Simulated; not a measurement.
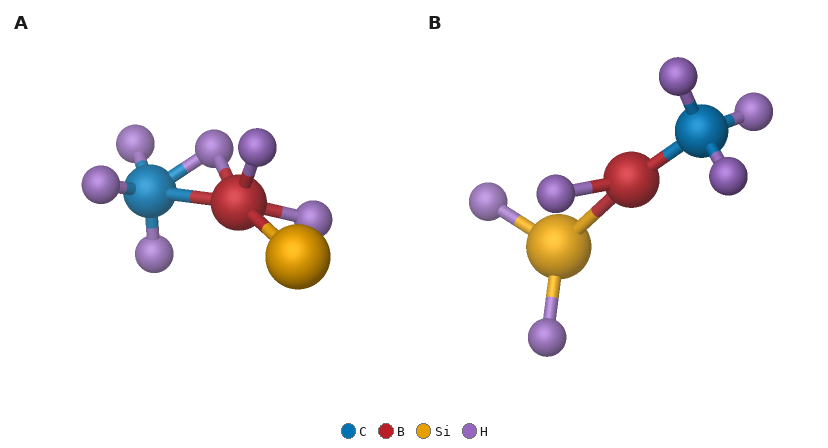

2 stationary structures of one formula. The species has charge +1 and is a spin singlet. Geometries: PBE0-D4/def2-TZVP. Electronic energies: RHF-CCSD(T) (frozen core)/def2-TZVPP, without zero-point energy. No frequency run is at hand to confirm each as a minimum. Each is one conformer, not always the lowest.

Question: Rank them by energy, lowest first.

Answer: B is lowest; A lies 32.4 kcal/mol above it.

Give E(B) − E(A) in kcal/mol at these levels too: r2SCAN-D4/def2-TZVPP; ωB97M-V/def2-TZVPP; B3LYP-D4/def2-TZVPP; PBE0-D4/def2-TZVPP; PBE-D4/def2-TZVPP; PBE0-D4/def2-TZVP; RHF-CCSD(T) (frozen core)/def2-TZVPP.

```
                               level  E(B) − E(A) (kcal/mol)
                r2SCAN-D4/def2-TZVPP                   −33.0
                  ωB97M-V/def2-TZVPP                   −30.4
                 B3LYP-D4/def2-TZVPP                   −34.0
                  PBE0-D4/def2-TZVPP                   −30.4
                   PBE-D4/def2-TZVPP                   −27.0
                   PBE0-D4/def2-TZVP                   −30.7
RHF-CCSD(T) (frozen core)/def2-TZVPP                   −32.4
```

Cost: 14 timed runs behind this (inputs of 9 atoms) took 1.8 to 27 s of wall time each (median 3.4 s), on 2 threads of Arm Neoverse V2. For example: PBE-D4/def2-TZVPP (2 runs), 1.8 s each; CCSD(T)/def2-TZVPP (2 runs), 27 s each. The times give a sense of scale, and aren't a controlled comparison. The hosts were shared with other jobs. The program was a development build.
